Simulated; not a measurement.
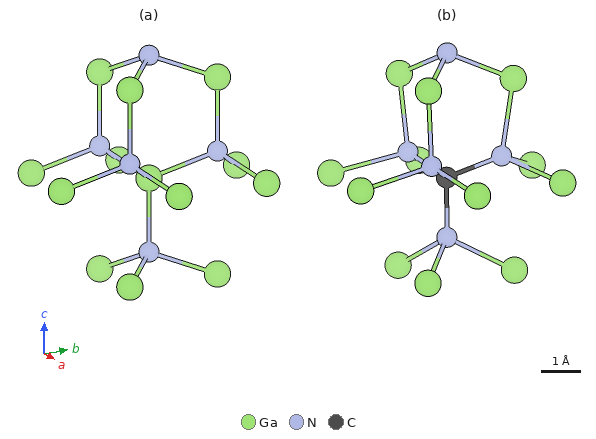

Left: perfect GaN. Right: the same region with one point defect, after relaxing the atoms in a supercell of 96 sites. Style: ball-and-stick. Shown: the atoms within 3.3 Å of one point, slightly off an axis.

Level of theory: DFT, PBEsol, PAW, plane waves. Settings: plane-wave cutoff 420 eV; k-point mesh 1 × 1 × 1; mesh shifted by (0.25, 0.25, 0.25); no spin polarisation. Fermi-Dirac smearing of 0.01 eV. A uniform background neutralises the charged cell. The axes drawn are those of the host's conventional cell.

Question: What kind of defect was made?

Answer: A gallium atom is replaced by carbon.

The charge state of the cell is −1.

Question: What does the relaxation do around it?

Answer: In the host the Ga atom has 4 N at 1.95 Å; the C atom ends with 4 N at 1.54 to 1.57 Å. Of the host's atoms, a nitrogen atom moves furthest from its site, by 0.40 Å.

Limits of the set-up: the cell is charged, on a uniform background, and energies carry no finite-size correction.

Timing: the PBEsol relaxation behind this (96 atoms in its input) needed 22 s of wall time on one NVIDIA GB300 GPU, with 8 threads of Arm Neoverse V2. The machine was shared with other jobs. The program was a development build.
